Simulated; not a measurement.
Geometry relaxation, with input and output: C2H12OSi3 (part 1 of 2)

The run: geometry relaxation of C2H12OSi3. Method and program: RKS PBE-D4/STO-3G.

It belongs to a series of runs on one base structure; here: start relaxed. Figures and captions count atoms from 1; the log counts them from 0 in places.

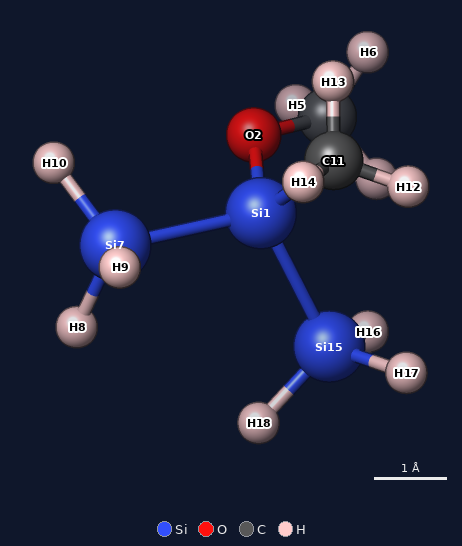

**Figure 1.** The input geometry (ball-and-stick view, seen at a tilt; atoms are numbered from 1 in the order of the input). Bond lengths as drawn: C–H 1.11 Å, C–O 1.42 Å, C–Si 1.87 Å, H–Si 1.46 Å, O–Si 1.68 Å and Si–Si 2.22 Å.

**Results in brief**

| quantity | value |
| --- | --- |
| outcome | converged |
| total energy | −27604.6731 eV |
| mean-field energy | −27604.1907 eV |
| largest force (length of the vector) at the end | 0.017 eV/Å |
| hardware | 1 thread of Arm Neoverse V2, 24 GiB of memory available, shared host |
| wall time | 87 s |
| peak memory | 0.15 GiB |

**Input file**
```yaml
crystal:
  periodic: [false, false, false]
  atoms:
    - { symbol: Si, position_ang: [0.0, 0.0, 0.0] }
    - { symbol: O, position_ang: [0.0, 0.0, 1.68] }
    - { symbol: C, position_ang: [-1.1112, -0.3437, 2.4945] }
    - { symbol: H, position_ang: [-1.814, -0.9775, 1.9143] }
    - { symbol: H, position_ang: [-0.7584, -0.9037, 3.3856] }
    - { symbol: H, position_ang: [-1.6313, 0.5809, 2.8212] }
    - { symbol: Si, position_ang: [2.0935, 0.0, -0.7393] }
    - { symbol: H, position_ang: [2.5508, -1.3762, -0.9079] }
    - { symbol: H, position_ang: [2.1573, 0.6939, -2.0222] }
    - { symbol: H, position_ang: [2.951, 0.6823, 0.2255] }
    - { symbol: C, position_ang: [-0.8808, 1.5259, -0.6227] }
    - { symbol: H, position_ang: [-1.9334, 1.2723, -0.8671] }
    - { symbol: H, position_ang: [-0.8624, 2.3106, 0.1622] }
    - { symbol: H, position_ang: [-0.3704, 1.9025, -1.5336] }
    - { symbol: Si, position_ang: [-1.0456, -1.8115, -0.7393] }
    - { symbol: H, position_ang: [-1.7029, -2.4846, 0.3772] }
    - { symbol: H, position_ang: [-2.0454, -1.4265, -1.7311] }
    - { symbol: H, position_ang: [-0.0777, -2.7173, -1.3511] }
basis:
  gaussian: { orbitals: STO-3G }
hamiltonian:
  xc: pbe
  dispersion: d4
relax:
  f_tol: 0.02
  max_steps: 40
output:
  orbitals: {}
```

Launched with:
```bash
dft run input.yaml --threads 1 --pin off --max-ram 2048MiB --backend cpu --events-out ev --progress --plain --runs-dir out
```

**Log**
```
The last accepted step is kept in [file] (removed where the run ends without a failure and the disk answers)
Engine: dft, aarch64-unknown-linux-gnu
Functional definition: PBE
  parameter kappa = 0.804
  parameter beta = 0.06672455060314922
  exchange = pbe_x(kappa = kappa, mu = beta*pi^2/3)
  correlation = pbe_c(beta = beta)
742 factors; integrals over basis functions are off by at most 1.1e-5 eV
mean field evaluation 1: about -27601.0031 eV, gradient 2.9e1 eV
mean field evaluation 2: about -27597.8963 eV, gradient 4.5e1 eV
mean field evaluation 4: about -27603.7643 eV, gradient 2.1e0 eV
mean field evaluation 8: about -27603.6372 eV, gradient 4.3e-2 eV
mean field -27603.63718019 eV, -1014.4149559548 hartree, gradient 3.4e-5 eV, S^2 0.000000; 0 other end points of the search recorded, 0 dependent functions left out
the calculation of the forces begins
reference -27603.63721052 eV, -1014.4149570693 hartree; 37, 37 occupied and 17, 17 virtual orbitals, 742 factors
relax step   1: F+E_penalty+E_count = -27604.12918393 eV  Δ(F+E_penalty+E_count) = +0.000e0 eV  max|allowed force component| = 2.528e0 eV/Å  Δτ_max = 0.0000 Å  (23 SCF iters, accepted)
these checks for a lower state are left out or cut short: starts, cluster_reference, orbital_swaps, neighbouring_geometries, increment
742 factors; integrals over basis functions are off by at most 1.4e-5 eV
mean field evaluation 16: about -27604.0147 eV, gradient 5.2e0 eV
mean field -27604.00428918 eV, -1014.4284469614 hartree, gradient 1.2e-5 eV, S^2 0.000000; 0 other end points of the search recorded, 0 dependent functions left out
[... from here on the field's lines of each further geometry are left out, up to the last ...]
relax step   2: F+E_penalty+E_count = -27604.48213728 eV  Δ(F+E_penalty+E_count) = -3.530e-1 eV  max|allowed force component| = 8.494e-1 eV/Å  Δτ_max = 0.1944 Å  (25 SCF iters, accepted)
relax step   3: F+E_penalty+E_count = -27604.55376252 eV  Δ(F+E_penalty+E_count) = -7.163e-2 eV  max|allowed force component| = 4.502e-1 eV/Å  Δτ_max = 0.1055 Å  (26 SCF iters, accepted)
relax step   4: F+E_penalty+E_count = -27604.59774073 eV  Δ(F+E_penalty+E_count) = -4.398e-2 eV  max|allowed force component| = 5.325e-1 eV/Å  Δτ_max = 0.1934 Å  (24 SCF iters, accepted)
relax step   5: F+E_penalty+E_count = -27604.62819239 eV  Δ(F+E_penalty+E_count) = -3.045e-2 eV  max|allowed force component| = 4.094e-1 eV/Å  Δτ_max = 0.1363 Å  (25 SCF iters, accepted)
relax step   6: F+E_penalty+E_count = -27604.65894428 eV  Δ(F+E_penalty+E_count) = -3.075e-2 eV  max|allowed force component| = 1.277e-1 eV/Å  Δτ_max = 0.2000 Å  (23 SCF iters, accepted)
relax step   7: F+E_penalty+E_count = -27604.66688649 eV  Δ(F+E_penalty+E_count) = -7.942e-3 eV  max|allowed force component| = 3.075e-2 eV/Å  Δτ_max = 0.0752 Å  (26 SCF iters, accepted)
relax step   8: F+E_penalty+E_count = -27604.66757115 eV  Δ(F+E_penalty+E_count) = -6.847e-4 eV  max|allowed force component| = 4.909e-2 eV/Å  Δτ_max = 0.0692 Å  (25 SCF iters, accepted)
relax step   9: F+E_penalty+E_count = -27604.66837791 eV  Δ(F+E_penalty+E_count) = -8.068e-4 eV  max|allowed force component| = 5.129e-2 eV/Å  Δτ_max = 0.0390 Å  (26 SCF iters, accepted)
relax step  10: F+E_penalty+E_count = -27604.67005236 eV  Δ(F+E_penalty+E_count) = -1.674e-3 eV  max|allowed force component| = 1.185e-2 eV/Å  Δτ_max = 0.0543 Å  (25 SCF iters, accepted)
relax step  11: F+E_penalty+E_count = -27604.67085693 eV  Δ(F+E_penalty+E_count) = -8.046e-4 eV  max|allowed force component| = 7.412e-2 eV/Å  Δτ_max = 0.0930 Å  (25 SCF iters, accepted)
relax step  12: F+E_penalty+E_count = -27604.67129423 eV  Δ(F+E_penalty+E_count) = -4.373e-4 eV  max|allowed force component| = 5.697e-2 eV/Å  Δτ_max = 0.0224 Å  (18 SCF iters, accepted)
relax step  13: F+E_penalty+E_count = -27604.67190939 eV  Δ(F+E_penalty+E_count) = -6.152e-4 eV  max|allowed force component| = 3.915e-2 eV/Å  Δτ_max = 0.0479 Å  (25 SCF iters, accepted)
relax step  14: F+E_penalty+E_count = -27604.67226819 eV  Δ(F+E_penalty+E_count) = -3.588e-4 eV  max|allowed force component| = 4.083e-2 eV/Å  Δτ_max = 0.0668 Å  (25 SCF iters, accepted)
relax step  15: F+E_penalty+E_count = -27604.67249799 eV  Δ(F+E_penalty+E_count) = -2.298e-4 eV  max|allowed force component| = 4.631e-2 eV/Å  Δτ_max = 0.0266 Å  (26 SCF iters, accepted)
relax step  16: F+E_penalty+E_count = -27604.67272794 eV  Δ(F+E_penalty+E_count) = -2.299e-4 eV  max|allowed force component| = 3.059e-2 eV/Å  Δτ_max = 0.0275 Å  (26 SCF iters, accepted)
relax step  17: F+E_penalty+E_count = -27604.67287158 eV  Δ(F+E_penalty+E_count) = -1.436e-4 eV  max|allowed force component| = 1.909e-2 eV/Å  Δτ_max = 0.0341 Å  (26 SCF iters, accepted)
relax step  18: F+E_penalty+E_count = -27604.67297015 eV  Δ(F+E_penalty+E_count) = -9.856e-5 eV  max|allowed force component| = 1.042e-2 eV/Å  Δτ_max = 0.0233 Å  (18 SCF iters, accepted)
the calculation of the forces begins
reference -27604.19067080 eV, -1014.4352963595 hartree; 37, 37 occupied and 17, 17 virtual orbitals, 744 factors
relax step  19: F+E_penalty+E_count = -27604.67307656 eV  Δ(F+E_penalty+E_count) = -1.064e-4 eV  max|allowed force component| = 1.650e-2 eV/Å  Δτ_max = 0.0299 Å  (26 SCF iters, accepted)
```

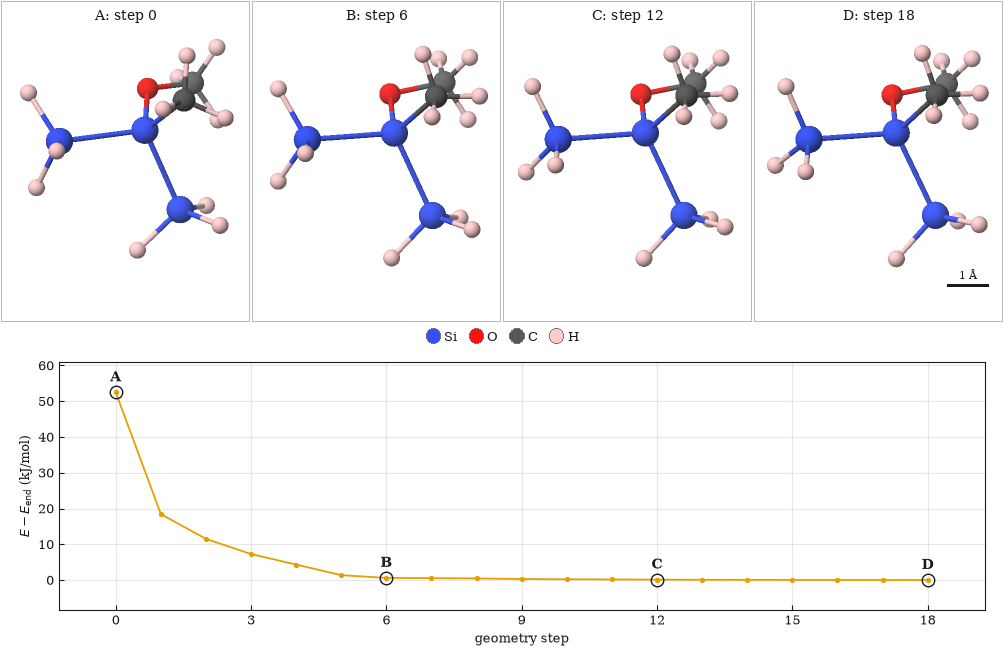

**Figure 2.** Frames of the relaxation (ball-and-stick view, seen at a tilt) above the curves, on which the letters mark them (the first geometry is step 0 here and step 1 in the log).

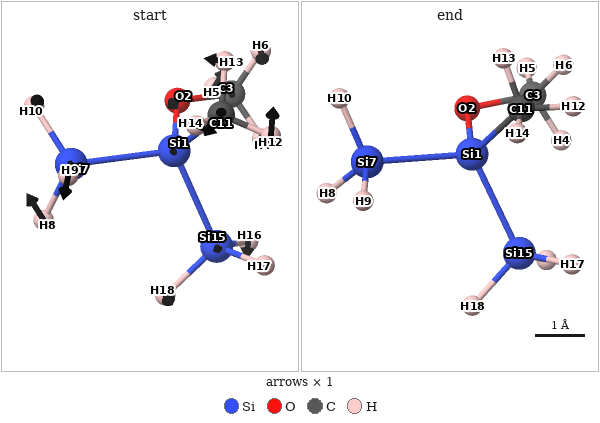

**Figure 3.** Before (left) and after (right) the relaxation, at one scale (ball-and-stick view, seen at a tilt). The black arrows give the displacements, at true length. Over 18 geometry steps the energy falls by 52.5 kJ/mol. The largest force component goes from 2.5 to 0.016 eV/Å. The atom that moves furthest after the best rigid fit is H12 (0.79 Å). By element the largest moves are H 0.79 Å, O 0.36 Å, C 0.24 Å, Si 0.20 Å. Among the contacts that change: Si1–O2 1.680 → 1.754 Å, Si1–Si15 2.218 → 2.281 Å, O2–C3 1.420 → 1.468 Å, Si1–Si7 2.220 → 2.265 Å. Among the angles that change: Si1–O2–C3 125.0° → 110.2°, O2–Si1–Si7 109.5° → 103.7°, O2–C3–H4 109.5° → 113.8°. (Atoms are counted from 1 in the order of the input.)

```
744 factors; integrals over basis functions are off by at most 2.4e-5 eV
mean field -27604.19064024 eV, -1014.4352952363 hartree, gradient 1.1e-5 eV, S^2 0.000000; 1 other end points of the search recorded, 0 dependent functions left out
the calculation of the forces begins
reference -27604.19067080 eV, -1014.4352963595 hartree; 37, 37 occupied and 17, 17 virtual orbitals, 744 factors
Total energy: -27604.67310712 eV, -1014.4530255674 hartree
Atom 0 at     0.036473    -0.117844     0.033824 Å, force    -0.003905     0.008058     0.002917 eV/Å
Atom 1 at     0.191091    -0.295283     1.772281 Å, force    -0.013088     0.003989     0.001403 eV/Å
Atom 2 at    -1.135595    -0.301622     2.400854 Å, force     0.012078    -0.005446    -0.003773 eV/Å
Atom 3 at    -1.802355    -1.128617     2.042293 Å, force    -0.002070     0.000595    -0.000796 eV/Å
Atom 4 at    -0.978947    -0.450991     3.493958 Å, force    -0.000708    -0.000892     0.003169 eV/Å
Atom 5 at    -1.701034     0.657250     2.273092 Å, force    -0.001872     0.002074     0.000449 eV/Å
Atom 6 at     2.180491     0.010827    -0.684463 Å, force     0.010438    -0.005358    -0.007102 eV/Å
Atom 7 at     2.939992    -1.175943    -0.318877 Å, force    -0.008520     0.009982    -0.002764 eV/Å
Atom 8 at     2.214836     0.124020    -2.135701 Å, force     0.002305     0.000034     0.008395 eV/Å
Atom 9 at     2.864782     1.172100    -0.134476 Å, force    -0.005631    -0.008889    -0.002660 eV/Å
Atom 10 at    -0.871187     1.498107    -0.382006 Å, force     0.005498     0.002632     0.000117 eV/Å
Atom 11 at    -1.937983     1.458694    -0.105438 Å, force    -0.000448    -0.004059     0.002115 eV/Å
Atom 12 at    -0.419326     2.359399     0.138436 Å, force     0.000143     0.002115     0.000221 eV/Å
Atom 13 at    -0.819142     1.698289    -1.465796 Å, force     0.000364     0.000832    -0.003408 eV/Å
Atom 14 at    -1.111070    -1.841698    -0.923255 Å, force    -0.000559    -0.016499    -0.005494 eV/Å
Atom 15 at    -1.700510    -2.730500     0.068855 Å, force     0.006616     0.005836    -0.008831 eV/Å
Atom 16 at    -2.194341    -1.356251    -1.767675 Å, force     0.009295    -0.002127     0.010132 eV/Å
Atom 17 at    -0.237075    -2.652537    -1.759707 Å, force    -0.009936     0.007124     0.005910 eV/Å
Dipole moment:    -0.166282     0.063458    -0.076939 e Å
```

**Trajectory as extended XYZ (Å, eV, eV/Å), 19 frames, from step=1 to step=19**
```
18
Properties=species:S:1:pos:R:3:forces:R:3 step=1 energy=-27604.12918
Si    0.0000    0.0000    0.0000   -0.7225  -0.2531  -0.2310
O     0.0000    0.0000    1.6800    2.5283   0.6018   1.2469
C    -1.1112   -0.3437    2.4945   -0.4103  -0.0383  -1.1510
H    -1.8140   -0.9775    1.9143   -0.6959  -0.2982   0.4209
H    -0.7584   -0.9037    3.3856   -0.0068  -0.1204   0.3019
H    -1.6313    0.5809    2.8212   -0.5178   0.1556   0.3817
Si    2.0935    0.0000   -0.7393    0.7060   0.1018   0.2148
H     2.5508   -1.3762   -0.9079    0.1004   0.1763  -0.0465
H     2.1573    0.6939   -2.0222    0.0733  -0.0963   0.0938
H     2.9510    0.6823    0.2255    0.1302  -0.0740  -0.2182
C    -0.8808    1.5259   -0.6227   -0.3142   0.3842  -0.2505
H    -1.9334    1.2723   -0.8671    0.2420   0.4074   0.0016
H    -0.8624    2.3106    0.1622   -0.0963  -0.0490  -0.3686
H    -0.3704    1.9025   -1.5336   -0.3608   0.1058   0.2342
Si   -1.0456   -1.8115   -0.7393   -0.3802  -0.5368  -0.4515
H    -1.7029   -2.4846    0.3772   -0.0309  -0.1419  -0.2544
H    -2.0454   -1.4265   -1.7311   -0.0084  -0.2561   0.0502
H    -0.0777   -2.7173   -1.3511   -0.2360  -0.0688   0.0255
18
Properties=species:S:1:pos:R:3:forces:R:3 step=2 energy=-27604.48214
Si   -0.0385   -0.0236    0.0032    0.0815   0.0050  -0.7580
O     0.1028    0.0194    1.7002    0.7744   0.0132   0.8494
C    -1.0594   -0.3031    2.4929   -0.7437  -0.2490   0.0249
H    -1.8128   -0.9683    1.9916    0.0918   0.0586   0.0348
H    -0.7287   -0.8423    3.4143    0.0675   0.0528   0.0226
H    -1.6142    0.6087    2.8347   -0.0186   0.0793  -0.0362
Si    2.1358    0.0248   -0.6541    0.1110  -0.0409  -0.2615
H     2.6407   -1.3258   -0.8640   -0.0146   0.0182   0.0431
H     2.2111    0.6945   -1.9456    0.0358   0.0066   0.0081
H     3.0712    0.7015    0.2374   -0.1855  -0.0006   0.0524
C    -0.9127    1.5397   -0.6197   -0.3048   0.2240  -0.0923
H    -1.9841    1.3688   -0.8339    0.0979  -0.0040   0.0568
H    -0.8536    2.3499    0.1291    0.0376  -0.0461  -0.0107
H    -0.4536    1.9219   -1.5482    0.0157  -0.0685   0.0237
Si   -1.1045   -1.8656   -0.8108   -0.1610  -0.2765   0.0536
H    -1.7801   -2.6075    0.2478    0.0120   0.0507  -0.0079
H    -2.1229   -1.5581   -1.8066    0.0525   0.1011   0.0127
H    -0.1774   -2.8076   -1.4221    0.0506   0.0762  -0.0156
18
Properties=species:S:1:pos:R:3:forces:R:3 step=3 energy=-27604.55376
Si   -0.0146   -0.0306    0.0053   -0.0497  -0.0576  -0.4052
O     0.1415   -0.0331    1.7282    0.3668  -0.0937   0.3952
C    -1.0809   -0.2973    2.4763   -0.4502  -0.0555   0.1508
H    -1.8302   -0.9654    1.9735    0.1507   0.0552  -0.0291
H    -0.7997   -0.8050    3.4356    0.0304   0.1141  -0.1239
H    -1.6298    0.6422    2.7614    0.0688  -0.0348  -0.1084
Si    2.1536    0.0207   -0.6904   -0.0421   0.0132  -0.0676
H     2.6682   -1.3270   -0.8883   -0.0085   0.0048   0.0473
H     2.2469    0.6922   -1.9796   -0.0109   0.0172   0.0163
H     3.0507    0.7087    0.2292   -0.0855  -0.0099   0.0092
C    -0.9213    1.5358   -0.5874   -0.1594   0.1348   0.0041
H    -2.0068    1.3765   -0.7312    0.1292  -0.0397   0.0603
H    -0.8041    2.3564    0.1438    0.0269  -0.0490  -0.0356
H    -0.5149    1.8963   -1.5497    0.0023  -0.0715   0.0478
Si   -1.0965   -1.8771   -0.8041   -0.0294  -0.0270   0.0643
H    -1.7773   -2.6214    0.2483    0.0130   0.0274  -0.0113
H    -2.1057   -1.5419   -1.7999    0.0337   0.0474   0.0046
H    -0.1599   -2.8025   -1.4248    0.0138   0.0247  -0.0188
18
Properties=species:S:1:pos:R:3:forces:R:3 step=4 energy=-27604.59774
Si    0.0053   -0.0580    0.0044    0.0700  -0.0151   0.0669
O     0.2161   -0.1399    1.7514   -0.5325  -0.0762   0.0144
C    -1.0929   -0.2754    2.4338    0.1283   0.2719   0.3787
H    -1.8197   -0.9635    1.9301    0.0885   0.0078   0.0002
H    -0.8920   -0.7013    3.4606   -0.0728   0.2484  -0.4568
H    -1.6258    0.7169    2.5830    0.2858  -0.4205  -0.1314
Si    2.1596    0.0212   -0.7163   -0.1067   0.0370   0.0570
H     2.6874   -1.3240   -0.8881    0.0337   0.0118  -0.0100
H     2.2588    0.7035   -1.9986    0.0022  -0.0101  -0.0009
H     3.0125    0.7230    0.2335   -0.0081  -0.0109  -0.0377
C    -0.9315    1.5227   -0.5199   -0.1229   0.0548   0.0098
H    -2.0336    1.3736   -0.5445    0.3552   0.0504   0.0343
H    -0.7166    2.3593    0.1785   -0.0480  -0.1836  -0.1957
H    -0.6124    1.8404   -1.5362   -0.1085  -0.0796   0.2807
Si   -1.0892   -1.8968   -0.8085    0.0602   0.1541  -0.0145
H    -1.7756   -2.6449    0.2350   -0.0067  -0.0110  -0.0078
H    -2.0838   -1.5242   -1.8057    0.0022  -0.0130   0.0145
H    -0.1474   -2.8051   -1.4464   -0.0198  -0.0161  -0.0017
18
Properties=species:S:1:pos:R:3:forces:R:3 step=5 energy=-27604.62819
Si    0.0241   -0.0758    0.0042   -0.1237  -0.0209   0.0959
O     0.2039   -0.1871    1.7498   -0.2190  -0.0622   0.0822
C    -1.1127   -0.2561    2.4154    0.1250   0.2919   0.2186
H    -1.8299   -0.9793    1.9483    0.0234   0.0180   0.0214
H    -0.9353   -0.5970    3.4748   -0.0412   0.1616  -0.4094
H    -1.6315    0.7497    2.4698    0.1583  -0.3801  -0.0546
Si    2.1711    0.0187   -0.7253   -0.0129   0.0384   0.0558
H     2.7142   -1.3197   -0.9024    0.0089   0.0011   0.0025
H     2.2690    0.7019   -2.0072   -0.0335  -0.0011   0.0025
H     3.0222    0.7251    0.2214    0.0007   0.0015  -0.0190
C    -0.9332    1.5038   -0.4707   -0.1066   0.1105  -0.0539
H    -2.0348    1.3664   -0.4084    0.3397   0.0267  -0.0019
H    -0.6596    2.3469    0.1970   -0.0514  -0.1587  -0.1646
H    -0.6911    1.8068   -1.5120   -0.0848  -0.0737   0.2706
Si   -1.0766   -1.8969   -0.8274    0.0282   0.0581  -0.0522
H    -1.7659   -2.6495    0.2109   -0.0029  -0.0057   0.0026
H    -2.0731   -1.5218   -1.8214    0.0052   0.0077   0.0080
H    -0.1417   -2.8086   -1.4706   -0.0135  -0.0132  -0.0044
18
Properties=species:S:1:pos:R:3:forces:R:3 step=6 energy=-27604.65894
Si    0.0160   -0.0936    0.0185    0.0662  -0.0724   0.0418
O     0.1876   -0.2449    1.7612    0.0791   0.0202  -0.1209
C    -1.1187   -0.2681    2.4231   -0.1213   0.0294   0.0174
H    -1.7916   -1.1076    2.0968    0.0972   0.0597   0.0034
H    -0.9239   -0.4019    3.5140   -0.0431   0.0060  -0.0512
H    -1.6996    0.6839    2.3007   -0.0031  -0.0316   0.0210
Si    2.1633    0.0215   -0.7011   -0.0064  -0.0074  -0.0168
H     2.7401   -1.3077   -0.8387    0.0095   0.0073   0.0029
H     2.2322    0.6635   -2.0066   -0.0125  -0.0123   0.0137
H     3.0046    0.7814    0.2103    0.0013   0.0176   0.0121
C    -0.9076    1.5020   -0.4460   -0.0421   0.0395   0.1277
H    -1.9862    1.4201   -0.2256    0.0205   0.0454  -0.0290
H    -0.5168    2.3762    0.1098   -0.0281  -0.1243  -0.0911
H    -0.8023    1.7129   -1.5257    0.0010  -0.0262   0.0759
Si   -1.0797   -1.8846   -0.8781   -0.0445   0.0285  -0.0117
H    -1.7820   -2.6598    0.1354    0.0040   0.0071  -0.0032
H    -2.0702   -1.4767   -1.8669    0.0390  -0.0019   0.0165
H    -0.1461   -2.7892   -1.5347   -0.0167   0.0156  -0.0084
```
